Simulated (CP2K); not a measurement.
# ZnHBr (SMILES [ZnH][Br]) at 3 levels

Wanted: a comparison of 3 runs (AM1, MNDOD, GFN1-xTB) of ZnHBr. 

The calculation is run with CP2K 2026.2.

3 further runs of the same task are left out: 1 that didn't finish, 2 set aside as unsound or not needed.

### Step 1. The system as given

The species is ZnHBr (3 atoms), meant as a singlet with charge 0. As SMILES, `[ZnH][Br]`. Geometry: relaxed at PBE0-D4/def2-TZVP.

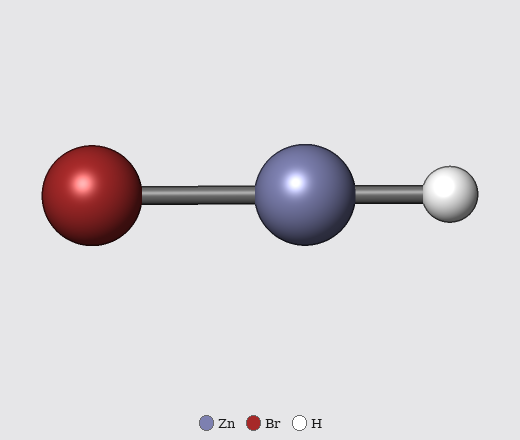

The structure, seen from a chosen angle (zinc blue, bromine red, hydrogen white).

### Step 2. A single-point energy at AM1 (run 1)

Contents of qs.inp:

```
&FORCE_EVAL
  METHOD QS
  &DFT
    # Quickstep
    &QS
      METHOD AM1
      EPS_DEFAULT 1.0E-10
      &SE
        &COULOMB
          CUTOFF [angstrom] 50
          RC_RANGE [angstrom] 0
        &END COULOMB
        &EXCHANGE
          CUTOFF [angstrom] 50
          RC_RANGE [angstrom] 0
        &END EXCHANGE
      &END SE
    &END QS
    &POISSON
      PERIODIC NONE
      POISSON_SOLVER ANALYTIC
    &END POISSON
    &SCF
      SCF_GUESS RANDOM
      EPS_SCF 1.0E-06
      MAX_SCF 84
      &DIAGONALIZATION
        ALGORITHM STANDARD
      &END DIAGONALIZATION
      &MIXING
        METHOD DIRECT_P_MIXING
        ALPHA 0.4
      &END MIXING
    &END SCF
    &PRINT
      &MOMENTS
        PERIODIC F
        REFERENCE COM
        MAX_MOMENT 1
      &END MOMENTS
      &MO ON
        ENERGIES T
        OCCUPATION_NUMBERS T
        NDIGITS 6
        &EACH
          QS_SCF 0
        &END EACH
        ADD_LAST NUMERIC
      &END MO
      &HIRSHFELD OFF
      &END HIRSHFELD
    &END PRINT
  &END DFT
  &SUBSYS
    &CELL
      ABC 13 11.4 11.8
      PERIODIC NONE
    &END CELL
    &COORD
      Zn    -0.193800    -0.111300    -0.118200
      Br     1.589400     0.729900     0.948500
      H     -1.406500    -0.683300    -0.843500
    &END COORD
    &TOPOLOGY
      &CENTER_COORDINATES
      &END CENTER_COORDINATES
    &END TOPOLOGY
  &END SUBSYS
&END FORCE_EVAL

&GLOBAL
  PROJECT_NAME qs
  RUN_TYPE ENERGY
  PRINT_LEVEL MEDIUM
&END GLOBAL
```

Run with:

```
$ OMP_NUM_THREADS=1 cp2k.psmp qs.inp > qs.out
```

Output:

```text
CP2K| version string:                                       CP2K version 2026.2
[...]
 GLOBAL| Method name                                                        CP2K
[...]
 GLOBAL| Run type                                                         ENERGY
[...]
                             - Atoms:                                          3
[...]
                             - Spherical basis functions:                      9
[...]
 Number of electrons:                                                         10
[...]
     1 P_Mix/Diag. 0.40E+00    0.0     1.74224589       -11.8569114352 -1.19E+01
[...]
    19 DIIS/Diag.  0.24E-06    0.0     0.00000065       -14.6699472309 -1.18E-11
  *** SCF run converged in    19 steps ***
  Core-core repulsion energy [eV]:                            126.86274320215679
  Core Hamiltonian energy [eV]:                              -664.31571844210271
  Two-electron integral energy [eV]:                          276.52681997063212
  Electronic energy [eV]:                                    -526.05230845678670
  Total energy [eV]:                                         -399.18956525462988
  Atomic reference energy [eV]:                               398.76122345761269
  Heat of formation [kcal/mol]:                                -9.87779728113326
[...]
 SE_DIPOLE| Moment [Debye]          1.48155869       0.69905193       0.88651555
 SE_DIPOLE| Derivative [a.u.]       0.00000000       0.00000000       0.00000000
 ENERGY| Total FORCE_EVAL ( QS ) energy [hartree]            -14.669947230870045
[...]
```

It took 0.26 s on 1 thread of Arm Neoverse V1, shared host.

### Step 3. Energy and forces at MNDOD (run 2)

Contents of mol.inp:

```
&global
  project mol
  run_type ENERGY_FORCE
  print_level MEDIUM
&end global

&force_eval
  method QUICKSTEP
  &dft
    # Quickstep
    &qs
      method MNDOD
      eps_default 1.0E-10
      &se
        &coulomb
          cutoff [angstrom] 50
          rc_range [angstrom] 0
        &end coulomb
        &exchange
          cutoff [angstrom] 50
          rc_range [angstrom] 0
        &end exchange
      &end se
    &end qs
    # no periodic images
    &poisson
      periodic NONE
      poisson_solver ANALYTIC
    &end poisson
    &scf
      scf_guess ATOMIC
      eps_scf 1.0E-07
      max_scf 80
      &diagonalization
        algorithm STANDARD
      &end diagonalization
      &mixing
        method DIRECT_P_MIXING
        alpha 0.4
      &end mixing
    &end scf
    # extra output
    &print
      &moments
        periodic F
        reference COM
        max_moment 1
      &end moments
      &mo ON
        energies T
        occupation_numbers T
        ndigits 6
        &each
          qs_scf 0
        &end each
        add_last NUMERIC
      &end mo
      &hirshfeld OFF
      &end hirshfeld
    &end print
  &end dft
  &subsys
    &cell
      abc 19 17.4 17.8
      periodic NONE
    &end cell
    &coord
      UNIT bohr
      Zn    -0.3662289    -0.2103265    -0.2233656
      Br     3.0035307     1.3793111     1.7924052
      H     -2.6578998    -1.2912499    -1.5939840
    &end coord
    &topology
      &center_coordinates
      &end center_coordinates
    &end topology
  &end subsys
  # extra output
  &print
    &forces ON
    &end forces
  &end print
&end force_eval
```

Run with:

```
$ OMP_NUM_THREADS=1 cp2k.psmp -i mol.inp > mol.out 2>&1
```

Output:

```text
CP2K| version string:                                       CP2K version 2026.2
[...]
 GLOBAL| Method name                                                        CP2K
[...]
 GLOBAL| Run type                                                   ENERGY_FORCE
[...]
                             - Atoms:                                          3
[...]
                             - Spherical basis functions:                     14
[...]
 Number of electrons:                                                         10
[...]
     1 P_Mix/Diag. 0.40E+00    0.0     0.76034510        -9.6886965342 -9.69E+00
[...]
    18 DIIS/Diag.  0.48E-07    0.0     0.00000008       -10.7157025953 -7.28E-14
  *** SCF run converged in    18 steps ***
  Core-core repulsion energy [eV]:                            120.21944794629790
  Core Hamiltonian energy [eV]:                              -464.80064031497875
  Two-electron integral energy [eV]:                          105.98419151129063
  Electronic energy [eV]:                                    -411.80854455933348
  Total energy [eV]:                                         -291.58909661303557
  Atomic reference energy [eV]:                               291.80282633761271
  Heat of formation [kcal/mol]:                                 4.92872492721126
[...]
 SE_DIPOLE| Moment [Debye]          0.70476366       0.33257631       0.42178441
 SE_DIPOLE| Derivative [a.u.]       0.00000000       0.00000000       0.00000000
 ENERGY| Total FORCE_EVAL ( QS ) energy [hartree]            -10.715702595286434
[...]
```

Run time: 0.26 s. Hardware: 1 thread of Arm Neoverse V1, shared host.

### Step 4. Energy and gradient at GFN1-xTB (run 3)

Contents of molecule.xyz:

```xyz
3

Zn    -0.193800    -0.111300    -0.118200
Br     1.589400     0.729900     0.948500
H     -1.406500    -0.683300    -0.843500
```

Contents of calc.py:

```python
import numpy as np
from ase.io import read
from ase.calculators.cp2k import CP2K

atoms = read("molecule.xyz")
atoms.set_cell([19.0, 17.4, 17.8])
atoms.center()
cp2k_input = """
&FORCE_EVAL
   METHOD Quickstep
   &DFT
      CHARGE 0
      MULTIPLICITY 1
      ! Quickstep
      &QS
         METHOD XTB
         EPS_DEFAULT 1.0E-10
         &XTB
            GFN_TYPE 1
            CHECK_ATOMIC_CHARGES F
         &END XTB
      &END QS
      ! isolated system
      &POISSON
         PERIODIC NONE
         POISSON_SOLVER ANALYTIC
      &END POISSON
      ! self-consistent field
      &SCF
         SCF_GUESS ATOMIC
         EPS_SCF 1.0E-07
         MAX_SCF 150
         ADDED_MOS 2
         &DIAGONALIZATION
            ALGORITHM STANDARD
         &END DIAGONALIZATION
         &MIXING
            METHOD BROYDEN_MIXING
            ALPHA 0.2
            NBUFFER 8
         &END MIXING
         &SMEAR ON
            METHOD FERMI_DIRAC
            ELECTRONIC_TEMPERATURE [K] 300
         &END SMEAR
      &END SCF
      ! extra output
      &PRINT
         &MOMENTS
            PERIODIC F
            REFERENCE COM
            MAX_MOMENT 1
         &END MOMENTS
         &MO ON
            ENERGIES T
            OCCUPATION_NUMBERS T
            NDIGITS 6
            &EACH
               QS_SCF 0
            &END EACH
            ADD_LAST NUMERIC
         &END MO
         &HIRSHFELD OFF
         &END HIRSHFELD
      &END PRINT
   &END DFT
   ! structure
   &SUBSYS
   &END SUBSYS
&END FORCE_EVAL
"""
cp2k = CP2K(command="cp2k.psmp -s", label="qs", inp=cp2k_input, basis_set=None, basis_set_file=None, potential_file=None, pseudo_potential=None, xc=None, cutoff=None, max_scf=None, charge=None, uks=False,
            force_eval_method=None, print_level="LOW", poisson_solver=None, stress_tensor=False)
atoms.calc = cp2k
e = atoms.get_potential_energy()
f = atoms.get_forces()
print(f"energy = {e:.6f} eV")
print("forces (eV/angstrom):")
for s, v in zip(atoms.get_chemical_symbols(), f):
    print(f"{s:2s} {v[0]:10.5f} {v[1]:10.5f} {v[2]:10.5f}")
```

Run with:

```
$ OMP_NUM_THREADS=1 python calc.py
```

Output:

```text
energy = -143.116838 eV
forces (eV/angstrom):
Zn   -0.56594   -0.26694   -0.33848
Br    0.39606    0.18683    0.23690
H     0.16988    0.08011    0.10157
```

qs.out:

```text
CP2K| version string:                                       CP2K version 2026.2
 CP2K| Input file name                                                    qs.inp

[... 72 lines left out ...]
  Step     Update method      Time    Convergence         Total energy    Change
[... 27 lines left out ...]
  DFTB3 3rd order energy:                                       0.00120596069508
[... 6 lines left out ...]
  Total energy (extrapolated to T->0):                         -5.25944724527495
[... 5 lines left out ...]
 TB_DIPOLE| Derivative [a.u.]       0.00000000       0.00000000       0.00000000
[... 41 lines left out ...]
 -------------------------------------------------------------------------------
```

Wall time 0.88 s (1 thread of Arm Neoverse V1, shared host).

### Step 5. The series

| run | level | task | SCF convergence threshold | energy (Eh) | dipole moment (D) | HOMO energy (eV) | heat of formation (kcal/mol) | wall time |
| --- | --- | --- | --- | --- | --- | --- | --- | --- |
| 1 | AM1 | energy | 1e-06 | -14.669947 | 1.86 | -11.18 | -9.9 | 0.26 s |
| 2 | MNDOD | gradient | 1e-07 | -10.715703 | 0.89 | -10.69 | 4.9 | 0.26 s |
| 3 | GFN1-xTB | gradient | 1e-07 | -5.259447 | 0.81 | -11.35 | – | 0.88 s |

### Step 6. Summary of results

| quantity | value |
| --- | --- |
| run 3: total energy | -5.25945 Eh |
| run 3: dipole moment (from atomic charges alone) | 0.81 D |
| run 3: HOMO energy | -11.35 eV |
| run 3: LUMO energy | -5.13 eV |
| run 3: HOMO–LUMO gap | 6.22 eV |
| run 3: dispersion energy | -1.49 kJ/mol |

The dipole moment (its size) runs from 0.81 D (GFN1-xTB) to 1.86 D (AM1). Some of these are taken from atomic charges alone. Force-field and semi-empirical energies have zeros of their own, so their totals don't compare. All runs together took 1.4 s, the longest 0.88 s.
